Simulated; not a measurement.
# Mo3Br: one candidate structure, part 2 of 3

Aim: relax Mo3Br from this start, Cu3Au (L1_2) type (Pm-3m, No. 221), and see where it ends.

DFT r2SCAN, scalar-relativistic, plane waves, PAW. The steps go on from the part before.

**3. Coarse relaxation**

input.yaml reads:

```yaml
crystal:
  lattice:
    - [4.1632350834, 0.0, 0.0]
    - [0.0, 4.1632350834, 0.0]
    - [0.0, 0.0, 4.1632350834]
  atoms:
    - { symbol: Mo, position: [0.0, 0.5, 0.5] }
    - { symbol: Mo, position: [0.5, 0.0, 0.5] }
    - { symbol: Mo, position: [0.5, 0.5, 0.0] }
    - { symbol: Br, position: [0.0, 0.0, 0.0] }
basis:
  ecutwfc: 500
kpoints:
  mp_grid: { grid: [4, 4, 4] }
hamiltonian:
  xc: r2scan
scf:
  occupations: { method: gaussian, width: 0.1 }
  lower_state_search: "off"
output:
  forces: true
  stress: true
  eigenvalues: true
relax:
  adjacent_minimum: "off"
  f_tol: 0.04
  max_steps: 70
  cell: { stress_tol: 0.4 }
```

Command:

```bash
dft run input.yaml --threads 1 --pin off --max-ram 2560MiB --backend cpu --events-out ev --progress --plain --runs-dir out
```

Log:

```text
Warning: RAYON_NUM_THREADS=1 ignored (pool sized by the plan → 1); use --threads N
Engine: dft, x86_64-unknown-linux-gnu
Pseudopotentials: kind: paw
Pseudopotential: Mo, paw, valence charge 14, recommended cutoff 500 eV (meta_gga), Mo.paw
Pseudopotential: Br, paw, valence charge 7, recommended cutoff 500 eV (meta_gga), Br.paw
Functional definition: r2SCAN
  parameter k0 = 0.174
  parameter k1 = 0.065
  parameter a1 = 4.9479
  exchange = r2scan_x(k0 = k0, k1 = k1, a1 = a1)
  correlation = r2scan_c
Crystal: 4 atoms, lattice volume = 72.159 Å³
Basis set: ecut = 500 eV, 1839 PW (Γ), exchange–correlation on 128×128×128 points (64 copies of the dense FFT grid, shifted against one another)
Bands: 30, of which v1, the nominal top of the filled ones, is band 25 counted from 1 (24 counted from 0)
Symmetry: 48 space group operations
Space group: Pm-3m (ITA 221), of the structure as read, at distance tolerance 4.2e-5 Å
k-points: 10 of 64
Non-local potential: Mo, projectors of the file, l = 0: 3, l = 1: 2, l = 2: 2, l = 3: 1
Non-local potential: Br, projectors of the file, l = 0: 2, l = 1: 2, l = 2: 2
PAW form: soft (Blöchl's): semilocal exchange-correlation on the pseudo side does not see the compensation charge
PAW frozen core: Mo, regenerated for the run's functional (the file was generated under x = pbe(κ = 0.804, μ = 0.2195149727645171), c = pbe(β = 0.06672455060314922))
PAW frozen core: Br, regenerated for the run's functional (the file was generated under x = pbe(κ = 0.804, μ = 0.2195149727645171), c = pbe(β = 0.06672455060314922))
PAW one-centre angular grid: Mo, 590 points (default); XC on 160 Gauss nodes
PAW one-centre angular grid: Br, 302 points (default); XC on 160 Gauss nodes
Initial density: superposition of atomic densities (neutral atoms: chi_scale 0, normalization atom), corrected by the library's trained network
Initial wavefunctions: pseudopotential atomic-orbital guess
Functional: x = r2scan, c = r2scan; τ floored in thin density (d = 2e-4 eV/Å³)
SCF iter   1: F=-17690.134103 eV  HF=-17690.131885 eV  |F-HF|=2.22e-3  |Δ(HF+E_count)|=         —  Δρ=9.03e-3  dr2=4.58e-2  dr2_τ=5.32e-2  ethr=1.77e-3  ⟨swp⟩=6.8  Hψ=1170  notcnv=0
preconditioner: auto → Resta (q_TF=auto, 2.558 Å⁻¹)  ε∞=15.8  [insulator: Δε(μ)=0.145 eV  Ē_g=5.690 eV  σ=0.100 eV  W_gap=0.69  n_scr=18 (ndim 8)  ℏωp=21.9 eV  f_vac=0.000  D(μ)=2.61/eV (n_scr^D=18)  ε∞_Penn≈15.8]
SCF iter   2: F=-17690.153930 eV  HF=-17690.154606 eV  |F-HF|=6.76e-4  |Δ(HF+E_count)|=   2.27e-2  Δρ=4.92e-3  dr2=9.97e-3  dr2_τ=6.68e-4  ethr=9.34e-5  ⟨swp⟩=2.1  Hψ=585  notcnv=0
SCF iter   3: F=-17690.157158 eV  HF=-17690.156850 eV  |F-HF|=3.09e-4  |Δ(HF+E_count)|=   2.24e-3  Δρ=1.06e-3  dr2=4.21e-4  dr2_τ=6.35e-5  ethr=2.03e-5  ⟨swp⟩=2.1  Hψ=481  notcnv=0
SCF iter   4: F=-17690.157242 eV  HF=-17690.157218 eV  |F-HF|=2.48e-5  |Δ(HF+E_count)|=   3.68e-4  Δρ=2.47e-4  dr2=3.47e-5  dr2_τ=2.61e-6  ethr=8.59e-7  ⟨swp⟩=2.2  Hψ=485  notcnv=0
SCF iter   5: F=-17690.157247 eV  HF=-17690.157245 eV  |F-HF|=1.90e-6  |Δ(HF+E_count)|=   2.70e-5  Δρ=6.54e-5  dr2=2.66e-6  dr2_τ=1.34e-7  ethr=7.09e-8  ⟨swp⟩=2.3  Hψ=472  notcnv=0
SCF iter   6: F=-17690.157247 eV  HF=-17690.157247 eV  |F-HF|=3.95e-7  |Δ(HF+E_count)|=   2.21e-6  Δρ=2.15e-5  dr2=3.19e-7  dr2_τ=1.26e-8  ethr=5.42e-9  ⟨swp⟩=2.0  Hψ=424  notcnv=0
SCF iter   7: F=-17690.157247 eV  HF=-17690.157247 eV  |F-HF|=4.90e-8  |Δ(HF+E_count)|=   4.78e-7  Δρ=7.74e-6  dr2=3.97e-8  dr2_τ=1.45e-9  ethr=2.04e-10  ⟨swp⟩=6.2  Hψ=1339  notcnv=0
SCF 1 converged in 7 iterations: F = -17690.157247 eV  dr2 = 3.97e-8
relax step   1: F+E_penalty+E_count = -17690.15724746 eV  Δ(F+E_penalty+E_count) = +0.000e0 eV  max|allowed force component| = 3.409e-29 eV/Å  Δτ_max = 0.0000 Å  P = -12.191 GPa  Ω = 72.159 Å³  (7 SCF iters, dr2 threshold 1.00e-7 eV, accepted)
Crystal: 4 atoms, lattice volume = 62.112 Å³
Basis set: ecut = 500 eV, 1575 PW (Γ), exchange–correlation on 128×128×128 points (64 copies of the dense FFT grid, shifted against one another)
Initial density: handed on by an earlier stage of this run
Initial wavefunctions: those handed on with the density
iter 1 solved again at ethr=4.34e-4 eV; its pass at ethr=3.10e-3 eV (dr2=2.13e-1 eV) is discarded
SCF iter   1: F=-17690.090851 eV  HF=-17689.225185 eV  |F-HF|=8.66e-1  |Δ(HF+E_count)|=         —  Δρ=1.25e-2  dr2=2.11e-1  dr2_τ=1.18e0  ethr=4.34e-4  ⟨swp⟩=1.1  Hψ=1837  notcnv=0
preconditioner: auto → Resta (q_TF=auto, 2.623 Å⁻¹)  ε∞=14.8  [insulator: Δε(μ)=0.146 eV  Ē_g=6.331 eV  σ=0.100 eV  W_gap=0.69  n_scr=18 (ndim 8)  ℏωp=23.6 eV  f_vac=0.000  D(μ)=3.98/eV (n_scr^D=32)  ε∞_Penn≈14.8]
SCF iter   2: F=-17690.226247 eV  HF=-17690.260416 eV  |F-HF|=3.42e-2  |Δ(HF+E_count)|=    1.04e0  Δρ=5.48e-3  dr2=4.72e-2  dr2_τ=2.27e-3  ethr=4.30e-4  ⟨swp⟩=2.1  Hψ=608  notcnv=0
SCF iter   3: F=-17690.252091 eV  HF=-17690.252727 eV  |F-HF|=6.36e-4  |Δ(HF+E_count)|=   7.69e-3  Δρ=1.72e-3  dr2=2.38e-3  dr2_τ=2.16e-4  ethr=9.63e-5  ⟨swp⟩=2.3  Hψ=507  notcnv=0
SCF iter   4: F=-17690.252750 eV  HF=-17690.252778 eV  |F-HF|=2.87e-5  |Δ(HF+E_count)|=   5.12e-5  Δρ=4.66e-4  dr2=1.64e-4  dr2_τ=2.05e-5  ethr=4.85e-6  ⟨swp⟩=2.5  Hψ=552  notcnv=0
SCF iter   5: F=-17690.252799 eV  HF=-17690.252797 eV  |F-HF|=1.92e-6  |Δ(HF+E_count)|=   1.89e-5  Δρ=1.29e-4  dr2=8.00e-6  dr2_τ=5.80e-7  ethr=3.34e-7  ⟨swp⟩=2.0  Hψ=405  notcnv=0
SCF iter   6: F=-17690.252801 eV  HF=-17690.252801 eV  |F-HF|=3.05e-7  |Δ(HF+E_count)|=   3.33e-6  Δρ=3.28e-5  dr2=4.58e-7  dr2_τ=4.79e-8  ethr=1.63e-8  ⟨swp⟩=2.0  Hψ=434  notcnv=0
SCF iter   7: F=-17690.252801 eV  HF=-17690.252801 eV  |F-HF|=3.68e-8  |Δ(HF+E_count)|=   3.93e-7  Δρ=1.06e-5  dr2=5.12e-8  dr2_τ=3.89e-9  ethr=8.16e-10  ⟨swp⟩=6.8  Hψ=1267  notcnv=0
SCF 2 converged in 7 iterations: F = -17690.252801 eV  dr2 = 5.12e-8
relax step   2: F+E_penalty+E_count = -17690.25280102 eV  Δ(F+E_penalty+E_count) = -9.555e-2 eV  max|allowed force component| = 9.006e-30 eV/Å  Δτ_max = 0.0000 Å  P = +12.356 GPa  Ω = 62.112 Å³  energy of the carried Pulay correction = +4.659e-3 eV  (7 SCF iters, dr2 threshold 4.00e-7 eV, accepted)
Crystal: 4 atoms, lattice volume = 66.793 Å³
Basis set: ecut = 500 eV, 1743 PW (Γ), exchange–correlation on 128×128×128 points (64 copies of the dense FFT grid, shifted against one another)
iter 1 solved again at ethr=1.39e-4 eV; its pass at ethr=3.10e-3 eV (dr2=6.82e-2 eV) is discarded
SCF iter   1: F=-17690.342357 eV  HF=-17689.974988 eV  |F-HF|=3.67e-1  |Δ(HF+E_count)|=         —  Δρ=6.59e-3  dr2=7.03e-2  dr2_τ=3.02e-1  ethr=1.39e-4  ⟨swp⟩=1.8  Hψ=1659  notcnv=0
preconditioner: auto → Resta (q_TF=auto, 2.591 Å⁻¹)  ε∞=15.2  [insulator: Δε(μ)=0.290 eV  Ē_g=6.033 eV  σ=0.100 eV  W_gap=0.84  n_scr=18 (ndim 8)  ℏωp=22.7 eV  f_vac=0.000  D(μ)=2.28/eV (n_scr^D=18)  ε∞_Penn≈15.2]
SCF iter   2: F=-17690.390553 eV  HF=-17690.403097 eV  |F-HF|=1.25e-2  |Δ(HF+E_count)|=   4.28e-1  Δρ=3.30e-3  dr2=1.61e-2  dr2_τ=7.66e-4  ethr=1.39e-4  ⟨swp⟩=2.0  Hψ=619  notcnv=0
SCF iter   3: F=-17690.399326 eV  HF=-17690.399815 eV  |F-HF|=4.88e-4  |Δ(HF+E_count)|=   3.28e-3  Δρ=1.13e-3  dr2=1.30e-3  dr2_τ=4.80e-4  ethr=3.29e-5  ⟨swp⟩=2.0  Hψ=473  notcnv=0
SCF iter   4: F=-17690.399653 eV  HF=-17690.399793 eV  |F-HF|=1.41e-4  |Δ(HF+E_count)|=   2.11e-5  Δρ=6.09e-4  dr2=3.64e-4  dr2_τ=5.96e-6  ethr=2.65e-6  ⟨swp⟩=2.0  Hψ=446  notcnv=0
SCF iter   5: F=-17690.399761 eV  HF=-17690.399760 eV  |F-HF|=1.12e-6  |Δ(HF+E_count)|=   3.38e-5  Δρ=9.81e-5  dr2=4.10e-6  dr2_τ=7.74e-7  ethr=7.42e-7  ⟨swp⟩=2.2  Hψ=498  notcnv=0
SCF iter   6: F=-17690.399762 eV  HF=-17690.399762 eV  |F-HF|=9.46e-8  |Δ(HF+E_count)|=   2.12e-6  Δρ=2.94e-5  dr2=5.78e-7  dr2_τ=5.78e-8  ethr=8.16e-10  ⟨swp⟩=7.9  Hψ=1451  notcnv=0
SCF iter   7: F=-17690.399762 eV  HF=-17690.399762 eV  |F-HF|=1.54e-8  |Δ(HF+E_count)|=   2.55e-7  Δρ=1.30e-5  dr2=1.19e-7  dr2_τ=5.05e-9  ethr=8.16e-10  ⟨swp⟩=4.1  Hψ=966  notcnv=0
SCF 3 converged in 7 iterations: F = -17690.399762 eV  dr2 = 1.19e-7
relax step   3: F+E_penalty+E_count = -17690.39976199 eV  Δ(F+E_penalty+E_count) = -1.470e-1 eV  max|allowed force component| = 1.173e-29 eV/Å  Δτ_max = 0.0000 Å  P = -1.383 GPa  Ω = 66.793 Å³  energy of the carried Pulay correction = +2.404e-3 eV  (7 SCF iters, dr2 threshold 4.00e-7 eV, accepted)
Crystal: 4 atoms, lattice volume = 66.290 Å³
iter 1 solved again at ethr=1.48e-6 eV; its pass at ethr=3.10e-3 eV (dr2=7.27e-4 eV) is discarded
SCF iter   1: F=-17690.401835 eV  HF=-17690.397993 eV  |F-HF|=3.84e-3  |Δ(HF+E_count)|=         —  Δρ=6.61e-4  dr2=6.47e-4  dr2_τ=3.12e-3  ethr=1.48e-6  ⟨swp⟩=2.0  Hψ=1545  notcnv=0
preconditioner: auto → Resta (q_TF=auto, 2.594 Å⁻¹)  ε∞=15.1  [insulator: Δε(μ)=0.194 eV  Ē_g=6.065 eV  σ=0.100 eV  W_gap=0.77  n_scr=18 (ndim 8)  ℏωp=22.8 eV  f_vac=0.000  D(μ)=2.24/eV (n_scr^D=18)  ε∞_Penn≈15.1]
SCF iter   2: F=-17690.402294 eV  HF=-17690.402395 eV  |F-HF|=1.01e-4  |Δ(HF+E_count)|=   4.40e-3  Δρ=2.94e-4  dr2=1.33e-4  dr2_τ=5.86e-6  ethr=1.32e-6  ⟨swp⟩=2.0  Hψ=573  notcnv=0
SCF iter   3: F=-17690.402361 eV  HF=-17690.402365 eV  |F-HF|=4.01e-6  |Δ(HF+E_count)|=   3.00e-5  Δρ=1.05e-4  dr2=1.05e-5  dr2_τ=1.96e-6  ethr=2.72e-7  ⟨swp⟩=2.0  Hψ=416  notcnv=0
SCF iter   4: F=-17690.402363 eV  HF=-17690.402364 eV  |F-HF|=8.36e-7  |Δ(HF+E_count)|=   4.86e-7  Δρ=4.98e-5  dr2=2.33e-6  dr2_τ=8.42e-8  ethr=2.15e-8  ⟨swp⟩=2.5  Hψ=454  notcnv=0
SCF iter   5: F=-17690.402364 eV  HF=-17690.402364 eV  |F-HF|=6.55e-10  |Δ(HF+E_count)|=   1.50e-7  Δρ=8.07e-6  dr2=2.61e-8  dr2_τ=3.83e-9  ethr=8.16e-10  ⟨swp⟩=3.3  Hψ=1317  notcnv=0
SCF 4 converged in 5 iterations: F = -17690.402364 eV  dr2 = 2.61e-8
relax step   4: F+E_penalty+E_count = -17690.40236399 eV  Δ(F+E_penalty+E_count) = -2.602e-3 eV  max|allowed force component| = 2.800e-29 eV/Å  Δτ_max = 0.0000 Å  P = -0.117 GPa  Ω = 66.290 Å³  energy of the carried Pulay correction = +2.639e-3 eV  (5 SCF iters, dr2 threshold 4.00e-7 eV, accepted)
Basis set: ecut = 500 eV, 1743 PW (Γ), exchange–correlation on 120×120×120 points (64 copies of the dense FFT grid, shifted against one another)
Initial wavefunctions: pseudopotential atomic-orbital guess (no wavefunctions were taken with the density)
iter 1 solved again at ethr=7.97e-8 eV; its pass at ethr=3.10e-3 eV (dr2=3.90e-5 eV) is discarded
SCF iter   1: F=-17690.400004 eV  HF=-17690.399998 eV  |F-HF|=6.80e-6  |Δ(HF+E_count)|=         —  Δρ=2.13e-4  dr2=3.34e-6  dr2_τ=3.95e-5  ethr=7.97e-8  ⟨swp⟩=4.2  Hψ=2259  notcnv=0
preconditioner: auto → Resta (q_TF=auto, 2.594 Å⁻¹)  ε∞=15.1  [insulator: Δε(μ)=0.203 eV  Ē_g=6.066 eV  σ=0.100 eV  W_gap=0.78  n_scr=18 (ndim 8)  ℏωp=22.8 eV  f_vac=0.000  D(μ)=2.23/eV (n_scr^D=18)  ε∞_Penn≈15.1]
SCF iter   2: F=-17690.400008 eV  HF=-17690.400006 eV  |F-HF|=1.40e-6  |Δ(HF+E_count)|=   8.53e-6  Δρ=1.12e-4  dr2=9.21e-7  dr2_τ=1.16e-6  ethr=6.83e-9  ⟨swp⟩=2.5  Hψ=563  notcnv=0
SCF iter   3: F=-17690.400008 eV  HF=-17690.400008 eV  |F-HF|=1.04e-8  |Δ(HF+E_count)|=   1.48e-6  Δρ=7.15e-6  dr2=1.20e-8  dr2_τ=7.59e-9  ethr=1.88e-9  ⟨swp⟩=3.0  Hψ=603  notcnv=0
SCF iter   4: F=-17690.400008 eV  HF=-17690.400008 eV  |F-HF|=1.46e-9  |Δ(HF+E_count)|=   1.38e-8  Δρ=1.79e-6  dr2=1.42e-9  dr2_τ=2.13e-10  ethr=5.22e-12  ⟨swp⟩=5.8  Hψ=1292  notcnv=0
SCF 5 converged in 4 iterations: F = -17690.400008 eV  dr2 = 1.42e-9
relax step   5: F+E_penalty+E_count = -17690.40000761 eV  Δ(F+E_penalty+E_count) = +2.356e-3 eV  max|allowed force component| = 2.268e-29 eV/Å  Δτ_max = 0.0000 Å  P = -0.131 GPa  Ω = 66.290 Å³  stress off target by 1.31e-1 GPa  SCF on the basis re-selected at this cell (its energy is not comparable with the rows above)  (4 SCF iters)
basis re-selected at this cell: Δ(F+E_penalty+E_count) = +2.356e-3 eV, ΔP = -0.014 GPa vs the last step (what re-selecting the basis moved, of the pressure what is left beyond the Pulay correction that the steps carried, after the strain that the cell walked since its last selection, with what the two solves' SCF thresholds leave and, on support functions, any second-order correction that the steps lacked; it is no measure of the basis error at this ecutwfc). The dense FFT grid was sized anew with the basis: this SCF ran on 30×30×30 points, the steps before it on 32×32×32, so part of this shift can come from that change (see relax.cell in the input reference). This SCF's stress stands 1.31e-1 GPa from its target on what of the cell is left free (relax.cell.stress_tol is 4.00e-1 GPa) and its largest allowed force component is 2.27e-29 eV/Å (relax.f_tol is 4.00e-2 eV/Å): within both
SCF converged after 4 iterations
Free energy (F): -17690.400008 eV
Harris-Foulkes:  -17690.400008 eV  (|F-HF|=1.46e-9)
Internal energy: -17690.388853 eV  (E = F + TS)
E sigma→0 (E₀):  -17690.394430 eV
Entropy (-TS):   -0.011155 eV (-2.789 meV/atom)
Fermi energy:    18.677129 eV
--- Per-component energies (eV) ---
  E_band       = -247.956216
  E_kinetic    = 1455.730864
  E_local      = -2860.532829  (includes V_loc(G=0)·N_el)
  E_nonlocal   = 505.292791
  E_hartree    = 961.038773
  E_xc         = -782.669454
  E_vxc        = -878.927041  (∫ρ·V_xc dr)
  E_paw        = -11925.145964  (= ΣΔE_a)
  E_vpaw       = -448.168983  (= ΣTr[D̂ρ^β])
  E_aug_tail   = 0.000005  (compensation charges beyond the density's cutoff)
  E_vtau       = 56.572737  (kinetic-family band-sum trace: ∫τ·v_τ [+ j·A + Jᵃ·Aᵃ] dr)
  E_ewald      = -5043.281233
  E_core_change = -0.821805  (= ΣΔE_core)
  E_smearing   = -0.011155  (= −TS)
  E_closure    = -0.000000  (closes the sum)
  Σ components = -17690.400008   (vs F -17690.400008, Δ=0.00e0)
--- Forces (eV/Å), atoms counted from 1 ---
  atom   1  Mo     0.00000000     0.00000000     0.00000000
  atom   2  Mo    -0.00000000    -0.00000000    -0.00000000
  atom   3  Mo    -0.00000000     0.00000000     0.00000000
  atom   4  Br     0.00000000    -0.00000000     0.00000000
  max |Σ_I F_I| component: 2.71e-29 eV/Å
--- Stress (GPa, compression-positive) ---
       -0.131317       0.000000      -0.000000
        0.000000      -0.131317      -0.000000
       -0.000000      -0.000000      -0.131317
  P = ⅓ Tr σ = -0.1313 GPa (-1.313 kbar)
--- Band table (eV; the first three rows and the last of 10) ---
  k-point 0: bands = ["-44.5924", "-44.3741", "-44.3741", "-18.2913", "-18.2913", "-18.2913", "-17.7910", "-17.7910", "-17.7910", "-17.4300", "-17.4300", "-17.4300", "-0.9930", "11.9515", "11.9515", "11.9515", "12.4324", "14.0333", "14.0333", "14.3669", "14.3669", "14.3669", "16.5816", "18.5864", "18.5864", "18.5864", "20.7335", "20.7335", "21.7427", "22.4754"]
  k-point 1: bands = ["-44.5647", "-44.4019", "-44.3737", "-18.2229", "-18.2229", "-18.1866", "-17.8180", "-17.8180", "-17.8006", "-17.5663", "-17.4763", "-17.4763", "-0.8179", "10.2601", "11.4362", "11.4362", "13.1987", "14.6483", "14.7483", "15.2889", "15.3851", "15.3851", "17.9184", "18.0124", "19.3374", "19.3374", "19.9207", "20.3303", "20.3303", "20.5860"]
  k-point 2: bands = ["-44.5197", "-44.4470", "-44.3734", "-18.1268", "-18.1268", "-17.9799", "-17.8737", "-17.8737", "-17.8102", "-17.8045", "-17.5217", "-17.5217", "-0.6311", "9.2598", "11.0761", "11.0761", "14.1552", "15.0370", "15.8578", "16.7887", "17.0454", "17.0454", "17.3552", "17.7477", "18.0221", "18.0221", "18.8214", "19.2089", "20.4664", "20.4664"]
  k-point 9: bands = ["-44.4453", "-44.4453", "-44.4453", "-18.5247", "-18.2600", "-18.2600", "-18.2600", "-17.5042", "-17.5042", "-17.5042", "-17.4210", "-17.4210", "-0.6676", "11.0663", "11.0663", "11.0663", "13.9476", "13.9476", "13.9476", "16.9080", "16.9080", "16.9080", "17.0954", "18.5174", "18.5174", "18.5174", "19.3634", "19.4206", "19.4206", "21.8546"]
--- Relaxed structure (4 steps of the walk, 4 accepted, 1 SCFs on fresh bases) ---
  F+E_penalty+E_count = -17690.40000761 eV   max|allowed force component| = 2.268e-29 eV/Å   (the final SCF, on the basis selected at the relaxed cell)
  cell:  # Å, volume = 66.2905 Å³
    - [4.047160402478906, 1.9740781929969167e-33, -2.375313598077591e-33]
    - [1.9740781929969167e-33, 4.047160402478906, -1.2839532962581572e-34]
    - [-2.311115933264683e-33, -1.2839532962581572e-34, 4.047160402478906]
  atoms:
    - { symbol: Mo, position: [5.330790334649075e-36, 0.49999999999999994, 0.49999999999999994] }
    - { symbol: Mo, position: [0.49999999999999994, -2.891276113720354e-36, 0.49999999999999994] }
    - { symbol: Mo, position: [0.49999999999999994, 0.49999999999999994, 1.325168218790112e-36] }
    - { symbol: Br, position: [1.255898061893867e-35, -9.637587045704107e-37, -1.2046983807529365e-37] }
```

It took 31 s on 1 thread of AMD EPYC 7R43 (Zen 3), shared host; peak memory 0.5 GiB.

Step by step:

| step | energy from step 1 (eV/cell) | largest force component (eV/Å) | pressure (GPa) | volume (Å³) |
| --- | --- | --- | --- | --- |
| 1 | 0.0000 | 0.0000 | -12.19 | 72.16 |
| 2 | -0.0956 | 0.0000 | 12.36 | 62.11 |
| 3 | -0.2425 | 0.0000 | -1.38 | 66.79 |
| 4 | -0.2451 | 0.0000 | -0.12 | 66.29 |
| 5 | -0.2428 | 0.0000 | -0.13 | 66.29 |

Step 1 is the start. Step 5 repeats the geometry before it on a plane-wave basis chosen anew for that cell, so its energy need not be comparable with the rows above.

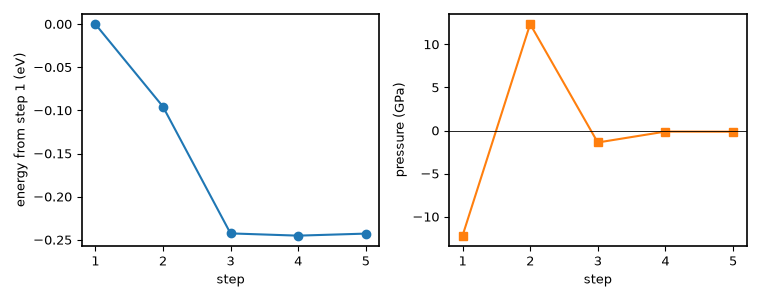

Energy and pressure along the relaxation.

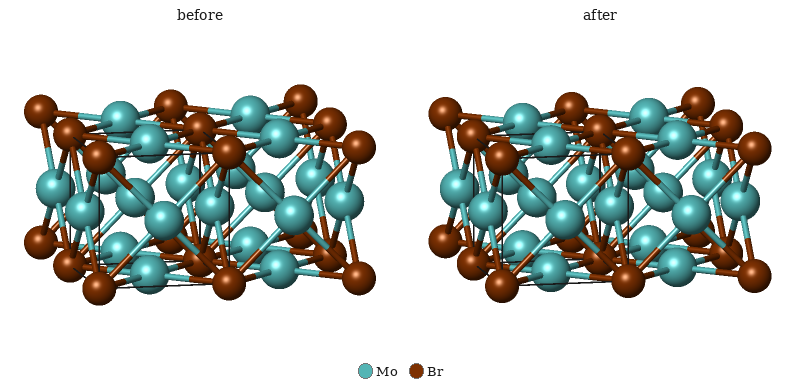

The structure before (left) and after (right) the relaxation, drawn at the same scale.

|  | before | after | change |
| --- | --- | --- | --- |
| a (Å) | 4.163 | 4.047 | -2.8 % |
| b (Å) | 4.163 | 4.047 | -2.8 % |
| c (Å) | 4.163 | 4.047 | -2.8 % |
| volume (Å³/atom) | 18.04 | 16.57 | -8.1 % |
| shortest distance (Å) | 2.944 | 2.862 | -2.8 % |
| space group (0.01 Å) | Pm-3m | Pm-3m | same |

The run keeps the 48 symmetry operations of the start, so it could not have lowered the symmetry.

[end of part 2 of 3]
